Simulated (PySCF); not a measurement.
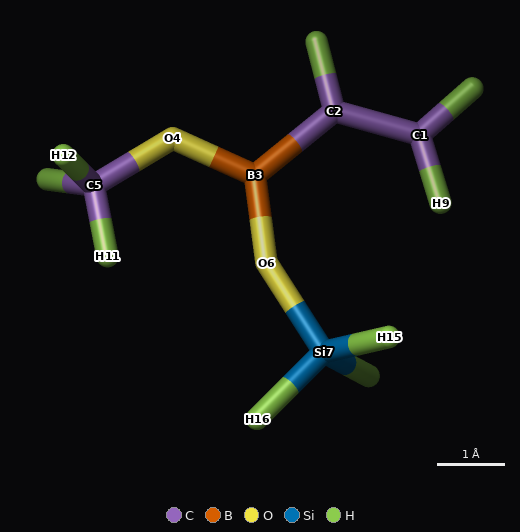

*The structure as given in the input (stick view, seen at a tilt; atoms are numbered from 1 in the order of the input).*

Bond lengths as drawn: B–C 1.57 Å, B–O 1.35 Å, C–C 1.33 Å, C–H 1.08 to 1.09 Å, C–O 1.41 Å, H–Si 1.46 Å and O–Si 1.60 Å.

**C$_{3}$H$_{9}$BO$_{2}$Si: NMR shielding calculation**

C$_{3}$H$_{9}$BO$_{2}$Si, computed with GIAO PBE/pcSseg-1 NMR shielding, non-relativistic, gas phase (PySCF 2.14.0).

The geometry comes from this level: GFN2-xTB. Figures and captions count atoms from 1; the log counts them from 0 in places.

Input:
```
{"job": {"kind": "nmr", "xc": "PBE", "basis": "pcSseg-1", "pop": false}, "charge": 0, "multiplicity": 1}
C     -0.362075     2.547011    -0.114130
C     -1.136538     1.481245     0.035682
B     -0.622642    -0.002791     0.151093
O     -1.576695    -0.948292     0.286002
C     -1.306809    -2.325981     0.401639
O      0.681208    -0.335011     0.118640
Si     2.254419    -0.037550     0.017402
H     -0.754150     3.549803    -0.190117
H      0.711853     2.454952    -0.167461
H     -2.209162     1.622833     0.083170
H     -0.236641    -2.531234     0.331814
H     -1.683015    -2.675098     1.366133
H     -1.833451    -2.849983    -0.399222
H      2.542664     0.579614    -1.279224
H      2.652178     0.840125     1.120331
H      2.871256    -1.360698     0.133742
```

The first line tells a small driver script what to run in PySCF; the rest is the geometry in Å.

Hardware: 1 CPU thread, shared host.

Launched with:
```bash
OMP_NUM_THREADS=1 python <driver script> task.json out
```

The program's output:
```
coarse grid: 13720 points
cycle   1  E = -583.7806719241  dE =  7.301e-01  |g| = 1.034e+00  |ddm| = 3.527e+00
cycle   2  E = -583.0870879358  dE =  6.936e-01  |g| = 2.112e+00  |ddm| = 2.813e+00
cycle   3  E = -583.9653568858  dE = -8.783e-01  |g| = 2.680e-01  |ddm| = 2.331e+00
cycle   4  E = -583.9787982350  dE = -1.344e-02  |g| = 1.443e-01  |ddm| = 3.131e-01
cycle   5  E = -583.9830067120  dE = -4.208e-03  |g| = 7.601e-02  |ddm| = 1.427e-01
cycle   6  E = -583.9844259543  dE = -1.419e-03  |g| = 1.504e-02  |ddm| = 6.445e-02
cycle   7  E = -583.9844874308  dE = -6.148e-05  |g| = 2.413e-03  |ddm| = 1.367e-02
cycle   8  E = -583.9844880059  dE = -5.751e-07  |g| = 1.754e-03  |ddm| = 2.342e-03
final grid: 127528 points
cycle   9  E = -584.0658450445  dE = -9.450e-06  |g| = 2.088e-02  |ddm| = 3.522e-02
cycle  10  E = -584.0656107305  dE =  2.343e-04  |g| = 4.135e-02  |ddm| = 3.592e-02
cycle  11  E = -584.0659239186  dE = -3.132e-04  |g| = 4.466e-03  |ddm| = 2.557e-02
cycle  12  E = -584.0659282586  dE = -4.340e-06  |g| = 9.204e-04  |ddm| = 3.806e-03
cycle  13  E = -584.0659284186  dE = -1.600e-07  |g| = 3.157e-04  |ddm| = 8.149e-04
cycle  14  E = -584.0659284403  dE = -2.173e-08  |g| = 8.747e-05  |ddm| = 2.747e-04
cycle  15  E = -584.0659284421  dE = -1.756e-09  |g| = 4.077e-05  |ddm| = 1.002e-04
cycle  16  E = -584.0659284425  dE = -3.633e-10  |g| = 7.160e-06  |ddm| = 2.967e-05
```

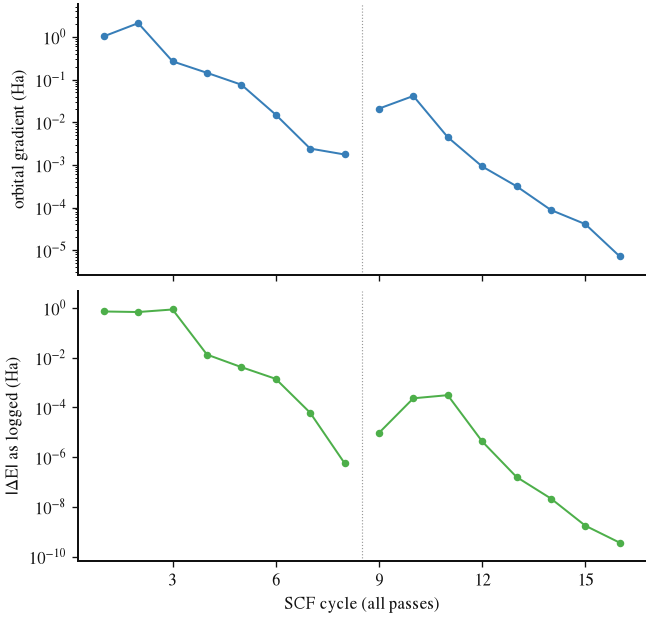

*Convergence of the self-consistent field: orbital gradient and size of the energy change against the SCF cycle. The dotted line marks the change from a coarse to the final integration grid.*

The first 8 cycles use a coarse grid, the final grid takes over at cycle 9, and the field converges after 16 cycles in all.

```
converged SCF energy = -584.0659284425

GIAO shielding tensors (ppm)
atom      isotropic    diamagn.    paramagn.     s11        s22        s33       span
  0 C       43.290     255.977    -212.687    -75.550     43.520    161.900    237.451
  1 C       39.607     258.954    -219.348    -74.431     29.404    163.847    238.278
  2 B       74.967     198.598    -123.632     62.600     78.242     84.058     21.458
  3 O      199.635     394.905    -195.270     51.675    223.854    323.377    271.702
  4 C      128.402     244.825    -116.423     97.171    109.271    178.763     81.593
  5 O      252.315     397.762    -145.447    126.938    245.470    384.537    257.599
  6 Si     380.755     881.703    -500.949    332.638    352.997    456.628    123.990
  7 H       25.332      28.948      -3.617     23.076     24.894     28.025      4.949
  8 H       25.533      34.309      -8.775     22.835     24.762     29.003      6.168
  9 H       25.315      31.869      -6.554     22.701     24.601     28.643      5.942
 10 H       26.971      30.635      -3.664     22.459     27.439     31.016      8.558
 11 H       27.805      28.124      -0.319     23.948     25.687     33.780      9.832
 12 H       27.804      28.297      -0.493     23.904     25.756     33.752      9.847
 13 H       26.034      30.247      -4.212     22.985     24.405     30.713      7.728
 14 H       26.030      30.045      -4.015     22.968     24.433     30.690      7.722
 15 H       26.104      29.323      -3.219     22.182     25.132     30.998      8.816
```

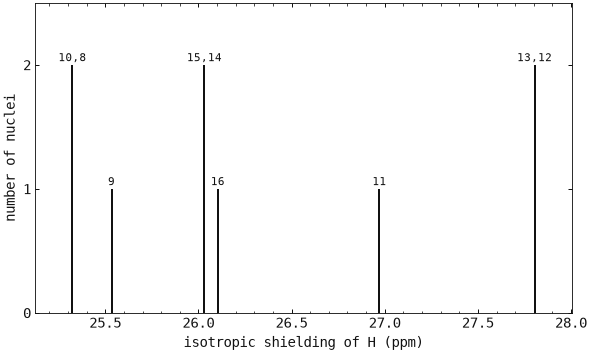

*Isotropic shieldings of the hydrogen nuclei in this fixed geometry, labelled by atom number; shielding grows to the right, so chemical shift grows to the left.*

The least shielded is H10 (25.3 ppm), the most shielded H12 (27.8 ppm).

Summary:

- outcome: converged
- total energy: −584.065928 hartree
- HOMO: −6.61 eV
- LUMO: −1.54 eV
- dipole moment: 1.16 D
- isotropic shielding, C: 39.6 to 128.4 ppm
- isotropic shielding, B: 75.0 ppm
- isotropic shielding, O: 199.6 to 252.3 ppm
- isotropic shielding, Si: 380.8 ppm
- isotropic shielding, H: 25.3 to 27.8 ppm
- wall time: 31 s
- peak memory: 0.66 GiB

Hardware used: one thread of Arm Neoverse V1. The machine was shared with other jobs.
